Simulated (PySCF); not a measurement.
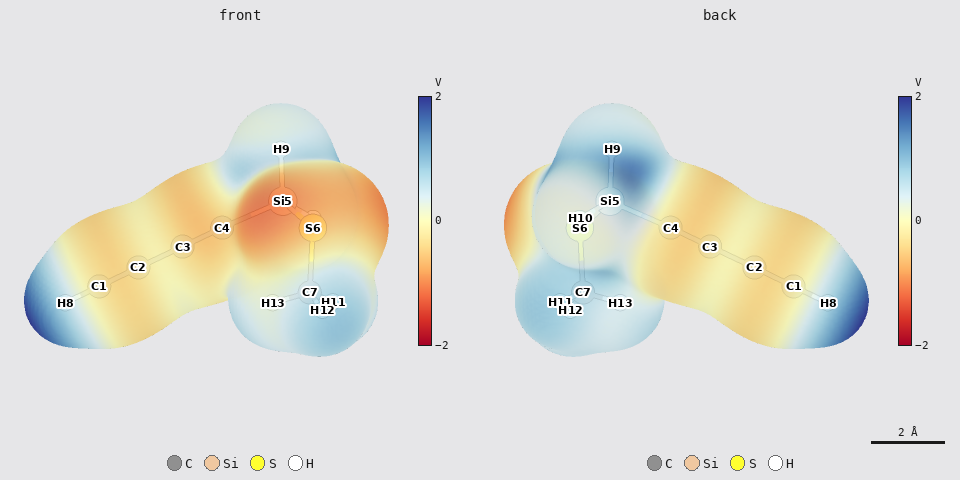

*C5H6SSi (SMILES C#CC#C[SiH2]SC). The molecular electrostatic potential painted on the density surface at 0.002 e/bohr³, seen from the front and from behind; the colour scale runs from red (negative) to blue (positive).*

Geometry: GFN2-xTB.

Computed with PBE0/pcSseg-1, SCF density, gas phase, non-relativistic in PySCF 2.14.0.

```xyz
13

C     3.9781    0.3328   -0.6286
C     2.9103   -0.0582   -0.2283
C     1.7009   -0.4807    0.2199
C     0.6222   -0.8749    0.6159
Si   -1.0516   -1.3343    1.2325
S    -2.1479    0.4918    1.5613
C    -2.0566    1.2160   -0.1050
H     4.9093    0.6676   -0.9756
H    -0.9956   -1.9594    2.5418
H    -1.7399   -2.0968    0.1922
H    -2.5776    0.5773   -0.8123
H    -2.5397    2.1861   -0.0541
H    -1.0162    1.3332   -0.3929
```

Question: Describe the electrostatic potential map.

Answer: The most negative region (about −1.1 V, or −25 kcal/mol for a unit charge) lies over S6, the most positive (about +1.9 V, or +44 kcal/mol for a unit charge) over H8.

Timing: the PBE0/pcSseg-1 NMR shielding run behind this (13 atoms in its input) took 25 s on one thread of Arm Neoverse V2, with a peak memory of 0.73 GiB. The host was shared with other jobs.
